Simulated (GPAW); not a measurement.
# Screening of a field by a 9-layer slab of Al(110)

How does a 9-layer slab of Al(110) screen a perpendicular field?

Program: GPAW 26.7.0. Level of theory: GPAW, PAW setups; slab in vacuum, relaxation, in the first sound run; inputs show where later runs differ. Results are calculated unless marked as measured.

## (1) Set-up

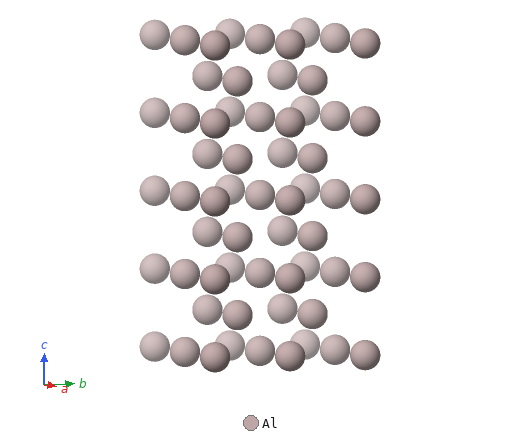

The starting structure, seen from the side, with the c axis up (aluminium light grey). 2×2×1 cells are drawn. Some periodic images of atoms are drawn too.

The cell holds 9 atoms: 9 Al. Its edges and angles: a = 4.050 Å, b = 2.864 Å, c = 27.455 Å, α = 90.0°, β = 90.0°, γ = 90.0°. Vacuum lies along c.

## (2) Relaxation

The atoms are relaxed first, since the surface dipole, and with it the work function, follows the positions of the outer layers. The lowest 4 atoms are held at bulk positions and keep their forces.

The input, run.py:

```python
import json
import numpy as np
from ase import Atoms
from ase.constraints import FixAtoms
from ase.optimize import BFGS
from gpaw import GPAW, PW

slab = Atoms(
    ['Al', 'Al', 'Al', 'Al', 'Al', 'Al', 'Al', 'Al', 'Al'],
    positions=[
        [0.00000, 0.00000, 8.00000],
        [2.02500, 1.43189, 9.43189],
        [0.00000, 0.00000, 10.86378],
        [2.02500, 1.43189, 12.29567],
        [0.00000, 0.00000, 13.72756],
        [2.02500, 1.43189, 15.15946],
        [0.00000, 0.00000, 16.59135],
        [2.02500, 1.43189, 18.02324],
        [0.00000, 0.00000, 19.45513]],
    cell=[[4.05, 0.0, 0.0], [0.0, 2.86378, 0.0], [0.0, 0.0, 27.45513]],
    pbc=[True, True, False])

slab.calc = GPAW(mode=PW(400), xc='PBE', kpts={'size': (8, 11, 1), 'gamma': True},
                 occupations={'name': 'fermi-dirac', 'width': 0.1}, nbands='200%',
                 convergence={'density': 1e-05}, maxiter=200,
                 poissonsolver={'dipolelayer': 'xy'},
                 symmetry={'tolerance': 1e-3, 'extra_ids': [1, 1, 1, 1, 0, 0, 0, 0, 0]}, txt='slab.txt')
result = {}
slab.set_constraint(FixAtoms([0, 1, 2, 3]))
path = []
opt = BFGS(slab, maxstep=0.2)
opt.attach(lambda: path.append((slab.get_potential_energy(), slab.positions.tolist(), slab.get_forces().tolist())))
result['relaxed'] = bool(opt.run(fmax=0.03, steps=40))
result['path'] = path
energy = slab.get_potential_energy()
fermi = slab.calc.get_fermi_level()
v = slab.calc.get_electrostatic_potential().mean((0, 1)) - fermi
n = slab.calc.get_pseudo_density().mean((0, 1))
L = slab.cell[2, 2]
z = np.arange(len(v)) * L / len(v)
low, high = slab.positions[:, 2].min(), slab.positions[:, 2].max()
below, above = np.interp([low - 5.8, high + 5.8], z, v)
slopes = [np.interp(x, z, np.gradient(v, z)) for x in (low - 5.8, high + 5.8)]
eps = np.array([[slab.calc.get_eigenvalues(k, s) for k in range(len(slab.calc.get_ibz_k_points()))]
                for s in range(slab.calc.get_number_of_spins())]) - fermi
top, bottom = eps[eps < 0].max(), eps[eps > 0].min()
dipole = slab.get_dipole_moment()[2]
print(f'energy {energy:.4f} eV, Fermi level {fermi:.4f} eV, dipole {dipole:.5f} e A')
print(f'potential 5.8 A off the faces, from the Fermi level: lower {below:.4f} eV, upper {above:.4f} eV')
print(f'slope of the potential there: lower {slopes[0]:.5f}, upper {slopes[1]:.5f} eV/A')
print(f'nearest levels on the mesh: {top:.4f} and {bottom:.4f} eV')
print('magnetic moment', round(slab.get_magnetic_moment(), 3))
result.update(energy=energy, fermi=fermi, dipole=dipole, below=below, above=above, slopes=slopes, edges=[top, bottom],
              z=z.tolist(), v=v.tolist(), n=n.tolist(), positions=slab.positions.tolist(),
              forces=slab.get_forces(apply_constraint=False).tolist(), moments=slab.get_magnetic_moments().tolist())
json.dump(result, open('result.json', 'w'))
```

Run with:

```
$ OMP_NUM_THREADS=1 OPENBLAS_NUM_THREADS=1 python run.py
```

What it wrote:

```text
Step          Energy          fmax
BFGS:    0      -32.317308        0.188954
BFGS:    1      -32.318392        0.180115
BFGS:    2      -32.329113        0.039561
BFGS:    3      -32.329188        0.035055
BFGS:    4      -32.329227        0.030729
BFGS:    5      -32.329348        0.012409
energy -32.2741 eV, Fermi level 1.1742 eV, dipole 0.00030 e A
potential 5.8 A off the faces, from the Fermi level: lower 4.1546 eV, upper 4.1505 eV
slope of the potential there: lower -0.00011, upper 0.00011 eV/A
nearest levels on the mesh: -0.0094 and 0.0090 eV
magnetic moment 0.0
```

Run time: 4.6 min. Hardware: 1 thread of AMD EPYC 7R13 (Zen 3), shared host; peak memory 0.31 GiB.

The steps of the relaxation:

```csv
step,energy less that of the first step (eV),largest force (eV/Å)
1,0.0000,0.1890
2,-0.0011,0.1801
3,-0.0121,0.0396
4,-0.0122,0.0351
5,-0.0122,0.0307
6,-0.0124,0.0124
```

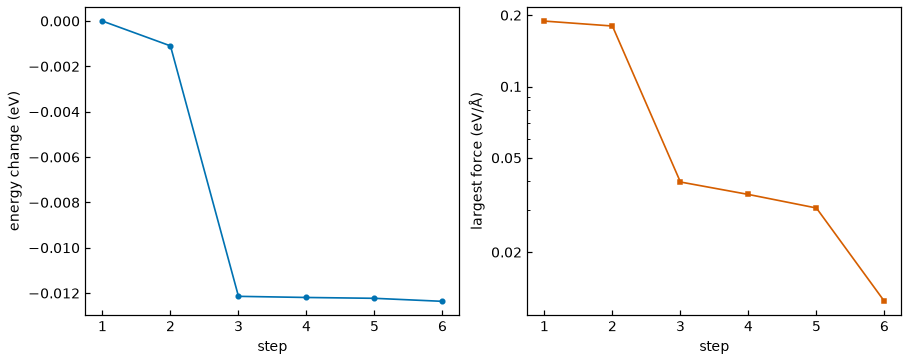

Energy and largest force along the relaxation.

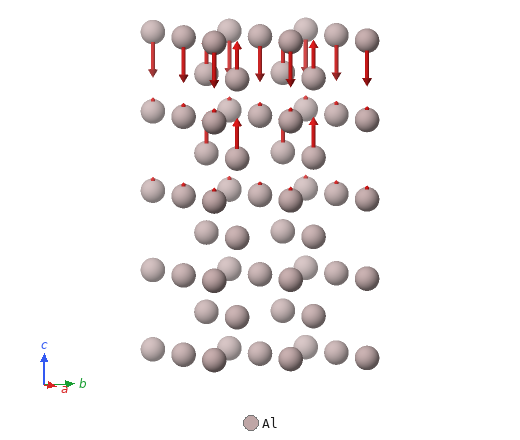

Displacements in the relaxation, exaggerated; the longest in the cell stands for 0.05 Å. 2×2×1 cells are drawn. Some periodic images of atoms are drawn too.

The atoms that moved most (Å):

```csv
atom,dx,dy,dz,length
Al9,0.000,0.000,-0.053,0.053
Al6,0.000,0.000,0.046,0.046
Al8,0.000,0.000,0.042,0.042
Al7,0.000,0.000,0.006,0.006
Al5,0.000,0.000,0.006,0.006
```

The relaxed structure:

```xyz
9
Lattice="4.0500 0.0000 0.0000 0.0000 2.8638 0.0000 0.0000 0.0000 27.4551" Properties=species:S:1:pos:R:3
Al    0.0000    0.0000    8.0000
Al    2.0250    1.4319    9.4319
Al    0.0000    0.0000   10.8638
Al    2.0250    1.4319   12.2957
Al    0.0000    0.0000   13.7334
Al    2.0250    1.4319   15.2050
Al    0.0000    0.0000   16.5973
Al    2.0250    1.4319   18.0654
Al    0.0000    0.0000   19.4023
```

Numbers from this step:

| Quantity | Value |
| --- | --- |
| dipole along the normal | 2.97e-4 e·Å |
| levels nearest the Fermi level on the mesh | -0.009431, 0.008987 eV from the Fermi level |
| upper work function | 4.150 eV |
| lower work function | 4.155 eV |

The electrostatic potential energy of an electron (without an applied field's), less the Fermi level, planar mean oscillates, so the rows of the table below give means over windows of 1.39 Å about each position, cut where the curve ends. Its maxima inside the range that stand out by 2 % of the span (Å: eV): 8.7: -4.98, 10.2: -5.04, 11.6: -4.99, 13.0: -4.98, 14.5: -4.65, 15.9: -5.38, 17.4: -4.70, 18.8: -5.93. Its minima: 8.0: -8.92, 9.4: -9.33, 10.8: -9.34, 12.3: -9.31, 13.7: -9.33, 15.2: -9.37, 16.6: -9.35, 18.1: -9.41, 19.3: -9.05.

The electrostatic potential energy of an electron (without an applied field's), less the Fermi level, planar mean by z; means over each step:

```csv
z (Å),"electrostatic potential energy of an electron (without an applied field's), less the Fermi level, planar mean (eV)"
0.69,4.15
2.08,4.15
3.48,4.15
4.87,4.13
6.26,3.43
7.65,-4.56
9.04,-7.04
10.43,-7.06
11.82,-7.04
13.21,-7.00
14.60,-6.76
15.99,-7.30
17.38,-6.77
18.77,-7.64
20.16,-1.49
21.55,3.87
22.94,4.14
24.33,4.15
25.72,4.15
27.11,4.15
```

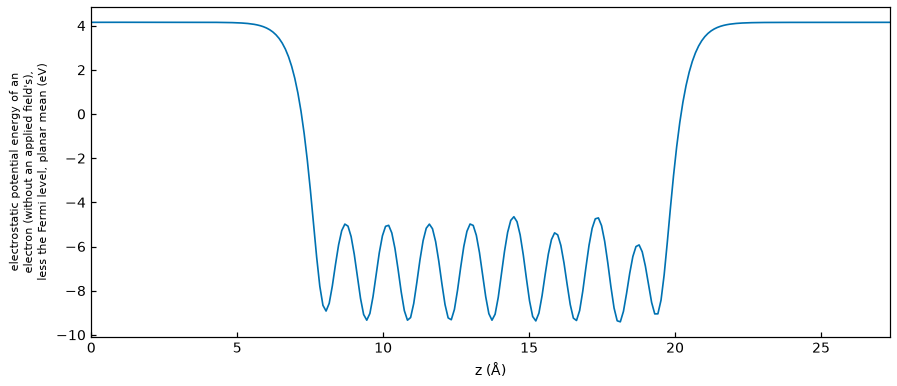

Electrostatic potential energy of an electron (without an applied field's), less the Fermi level, planar mean against z.

The pseudo valence density, planar mean oscillates, so the rows of the table below give means over windows of 2 Å about each position, cut where the curve ends. Its maxima inside the range that stand out by 2 % of the span (Å: e/Å³): 7.7: 0.121, 8.8: 0.200, 10.1: 0.201, 11.6: 0.203, 13.1: 0.201, 14.6: 0.198, 15.9: 0.206, 17.4: 0.199, 18.7: 0.210, 19.7: 0.127. Its minima: 7.9: 0.113, 9.4: 0.149, 10.9: 0.151, 12.2: 0.150, 13.7: 0.144, 15.2: 0.149, 16.5: 0.152, 18.0: 0.154, 19.5: 0.120.

The pseudo valence density, planar mean by z; means over each step:

```csv
z (Å),"pseudo valence density, planar mean (e/Å³)"
2,1.2e-6
4,1.6e-4
6,0.0168
8,0.140
10,0.177
12,0.182
14,0.180
16,0.177
18,0.188
20,0.0985
22,0.00457
24,3.7e-5
26,2.9e-7
```

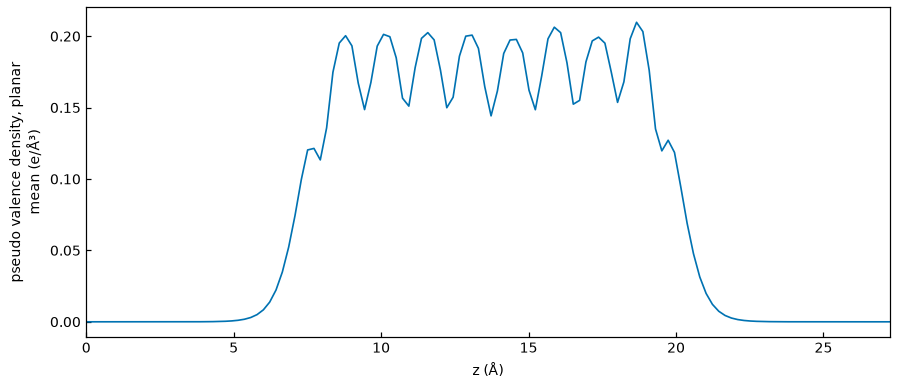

Pseudo valence density, planar mean, plotted against z.

The relaxation lowered the energy of the cell by 0.0124 eV (energies extrapolated to zero smearing; the optimiser's log prints free energies). The largest force left on a free atom is 0.012 eV/Å.

## (3) The slab's potential

The work function is the vacuum plateau of the electrostatic potential less the Fermi level; a dipole layer lets the two faces have plateaus of their own.

This step: GPAW, PAW setups; slab in vacuum (GPAW 26.7.0).

Changes to run.py since step 2:

```diff
@@ -3,4 +3,2 @@
 from ase import Atoms
-from ase.constraints import FixAtoms
-from ase.optimize import BFGS
 from gpaw import GPAW, PW
@@ -14,7 +12,7 @@
         [2.02500, 1.43189, 12.29567],
-        [0.00000, 0.00000, 13.72756],
-        [2.02500, 1.43189, 15.15946],
-        [0.00000, 0.00000, 16.59135],
-        [2.02500, 1.43189, 18.02324],
-        [0.00000, 0.00000, 19.45513]],
+        [0.00000, 0.00000, 13.73339],
+        [2.02500, 1.43189, 15.20504],
+        [-0.00000, 0.00000, 16.59726],
+        [2.02500, 1.43189, 18.06544],
+        [0.00000, -0.00000, 19.40233]],
     cell=[[4.05, 0.0, 0.0], [0.0, 2.86378, 0.0], [0.0, 0.0, 27.45513]],
@@ -26,10 +24,4 @@
                  poissonsolver={'dipolelayer': 'xy'},
-                 symmetry={'tolerance': 1e-3, 'extra_ids': [1, 1, 1, 1, 0, 0, 0, 0, 0]}, txt='slab.txt')
+                 symmetry={'tolerance': 1e-3}, txt='slab.txt')
 result = {}
-slab.set_constraint(FixAtoms([0, 1, 2, 3]))
-path = []
-opt = BFGS(slab, maxstep=0.2)
-opt.attach(lambda: path.append((slab.get_potential_energy(), slab.positions.tolist(), slab.get_forces().tolist())))
-result['relaxed'] = bool(opt.run(fmax=0.03, steps=40))
-result['path'] = path
 energy = slab.get_potential_energy()
```

What it wrote:

```text
energy -32.2741 eV, Fermi level 1.1742 eV, dipole 0.00015 e A
potential 5.8 A off the faces, from the Fermi level: lower 4.1542 eV, upper 4.1509 eV
slope of the potential there: lower -0.00010, upper 0.00010 eV/A
nearest levels on the mesh: -0.0094 and 0.0090 eV
magnetic moment 0.0
```

It took 2.1 min on 1 thread; peak memory 0.3 GiB.

This step gave:

| Quantity | Value |
| --- | --- |
| dipole along the normal | 1.46e-4 e·Å |
| levels nearest the Fermi level on the mesh | -0.009423, 0.009035 eV from the Fermi level |
| upper work function | 4.151 eV |
| lower work function | 4.154 eV |

The electrostatic potential energy of an electron (without an applied field's), less the Fermi level, planar mean oscillates, so the rows of the table below give means over windows of 1.39 Å about each position, cut where the curve ends. Its maxima inside the range that stand out by 2 % of the span (Å: eV): 8.7: -4.98, 10.2: -5.04, 11.6: -4.99, 13.0: -4.98, 14.5: -4.65, 15.9: -5.38, 17.4: -4.70, 18.8: -5.93. Its minima: 8.0: -8.92, 9.4: -9.33, 10.8: -9.34, 12.3: -9.31, 13.7: -9.33, 15.2: -9.37, 16.6: -9.35, 18.1: -9.41, 19.3: -9.05.

Table of electrostatic potential energy of an electron (without an applied field's), less the Fermi level, planar mean by z; means over each step:

(Unchanged from step 2.)

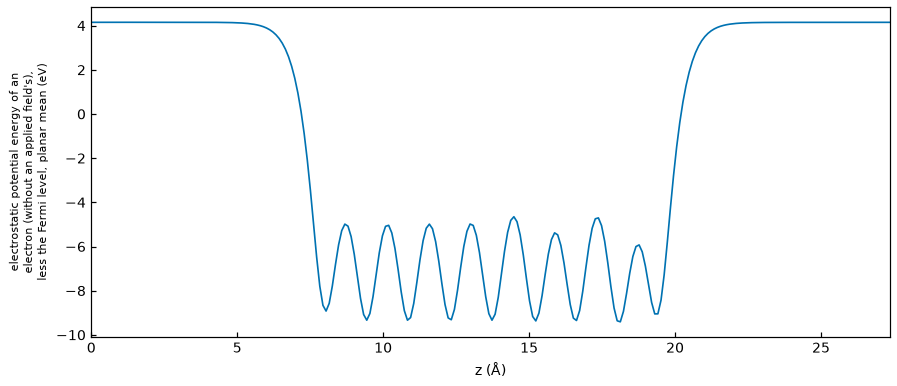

Electrostatic potential energy of an electron (without an applied field's), less the Fermi level, planar mean, plotted against z.

The pseudo valence density, planar mean oscillates, so the rows of the table below give means over windows of 2 Å about each position, cut where the curve ends. Its maxima inside the range that stand out by 2 % of the span (Å: e/Å³): 7.7: 0.121, 8.8: 0.200, 10.1: 0.201, 11.6: 0.203, 13.1: 0.201, 14.6: 0.198, 15.9: 0.206, 17.4: 0.199, 18.7: 0.210, 19.7: 0.127. Its minima: 7.9: 0.113, 9.4: 0.149, 10.9: 0.151, 12.2: 0.150, 13.7: 0.144, 15.2: 0.149, 16.5: 0.152, 18.0: 0.154, 19.5: 0.120.

Table of pseudo valence density, planar mean by z; means over each step:

```csv
z (Å),"pseudo valence density, planar mean (e/Å³)"
2,1.2e-6
4,1.6e-4
6,0.0168
8,0.140
10,0.177
12,0.182
14,0.180
16,0.177
18,0.188
20,0.0985
22,0.00457
24,3.7e-5
26,2.8e-7
```

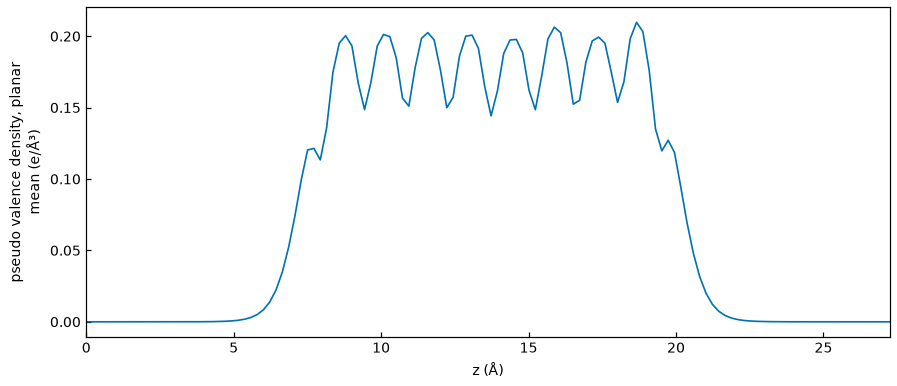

Pseudo valence density, planar mean against z.

Force by atom:

```csv
atom,x (eV/Å),y (eV/Å),z (eV/Å),size
Al1,0.000,0.000,0.186,0.186
Al2,0.000,0.000,-0.132,0.132
Al3,0.000,0.000,-0.019,0.019
Al4,0.000,0.000,-0.085,0.085
Al5,0.000,0.000,0.012,0.012
Al6,0.000,0.000,0.012,0.012
Al7,0.000,0.000,0.010,0.010
Al8,0.000,0.000,0.013,0.013
Al9,0.000,0.000,0.002,0.002
```

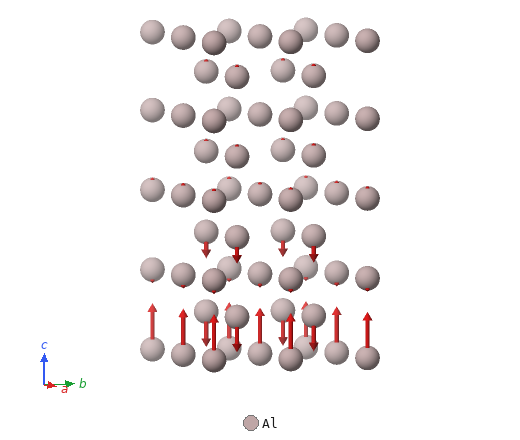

Force as arrows, the longest 0.186 eV/Å. 2×2×1 cells are drawn. Some periodic images of atoms are drawn too.

The potential is flat to 1.0e-4 eV/Å where it is read, so the vacuum is wide enough.

## (4) In a field

A uniform field along the normal polarises the slab; the atoms stay fixed, so this is the electronic response alone.

Changes to run.py since step 3:

```diff
@@ -4,2 +4,3 @@
 from gpaw import GPAW, PW
+from gpaw.external import ConstantElectricField
 
@@ -24,2 +25,3 @@
                  poissonsolver={'dipolelayer': 'xy'},
+                 external=ConstantElectricField(-0.2, [0, 0, 1]),
                  symmetry={'tolerance': 1e-3}, txt='slab.txt')
```

What it wrote:

```text
energy -32.2928 eV, Fermi level 1.1740 eV, dipole -0.18703 e A
potential 5.8 A off the faces, from the Fermi level: lower 2.6944 eV, upper 5.6123 eV
slope of the potential there: lower -0.00007, upper 0.00018 eV/A
nearest levels on the mesh: -0.0094 and 0.0090 eV
magnetic moment 0.0
```

It took 82 s on 1 thread; peak memory 0.4 GiB.

This step gave:

```yaml
dipole_along_the_normal: -0.1870 e·Å
levels_nearest_the_fermi_level_on_the_mesh: -0.009446, 0.009009 eV from the Fermi level
potential_below_the_slab_the_applied_field_s_own_ramp_left_out: 2.694 eV from the Fermi level
potential_above_the_slab_the_applied_field_s_own_ramp_left_out: 5.612 eV from the Fermi level
```

The electrostatic potential energy of an electron (without an applied field's), less the Fermi level, planar mean oscillates, so the rows of the table below give means over windows of 1.45 Å about each position, cut where the curve ends. Its maxima inside the range that stand out by 2 % of the span (Å: eV): 8.7: -5.99, 10.2: -5.75, 11.6: -5.41, 13.0: -5.13, 14.5: -4.50, 15.9: -4.95, 17.4: -3.97, 18.8: -4.92, 26.9: 5.61. Its minima: 8.0: -10.1, 9.4: -10.2, 10.8: -9.91, 12.3: -9.59, 13.7: -9.33, 15.2: -9.07, 16.6: -8.77, 18.1: -8.53, 19.3: -7.94.

The electrostatic potential energy of an electron (without an applied field's), less the Fermi level, planar mean by z; means over each step:

```csv
z (Å),"electrostatic potential energy of an electron (without an applied field's), less the Fermi level, planar mean (eV)"
0.72,2.88
2.17,2.69
3.62,2.69
5.07,2.66
6.52,1.38
7.97,-7.10
9.42,-7.89
10.87,-7.62
12.32,-7.32
13.77,-6.95
15.22,-6.78
16.67,-6.45
18.12,-6.40
19.57,-4.43
21.02,4.55
22.47,5.57
23.92,5.61
25.37,5.61
26.82,5.50
```

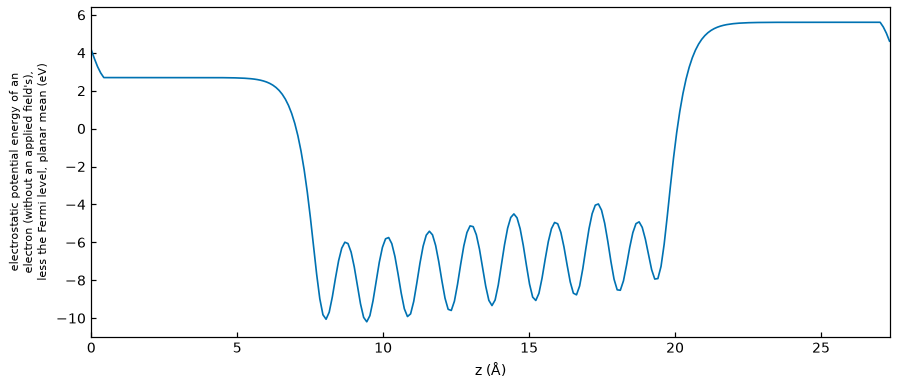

Electrostatic potential energy of an electron (without an applied field's), less the Fermi level, planar mean, plotted against z.

Force by atom:

```csv
atom,x (eV/Å),y (eV/Å),z (eV/Å),size
Al1,0.000,0.000,0.185,0.185
Al2,0.000,0.000,-0.133,0.133
Al3,0.000,0.000,-0.019,0.019
Al4,0.000,0.000,-0.084,0.084
Al5,0.000,0.000,0.012,0.012
Al6,0.000,0.000,0.013,0.013
Al7,0.000,0.000,0.011,0.011
Al8,0.000,0.000,0.011,0.011
Al9,0.000,0.000,0.004,0.004
```

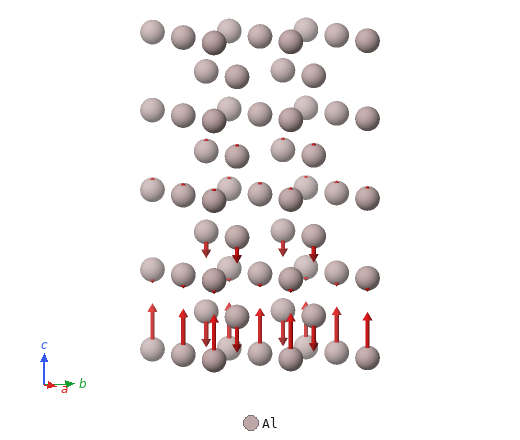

Force as arrows, the longest 0.185 eV/Å. 2×2×1 cells are drawn. Some periodic images of atoms are drawn too.

The dipole is now -0.187 e Å, against 1.5e-4 in the run without a field.

[end of part 1 of 2]

[Logs are printed without paths, hosts, clocks, repeated set-up lines and the standing remarks that a program may print on its own settings, such as how far it seeks lower states.]

[Hosts, paths, dates, database ids (printed as entryN), source tags and the programs' standing remarks are cut or masked in the printed files.]
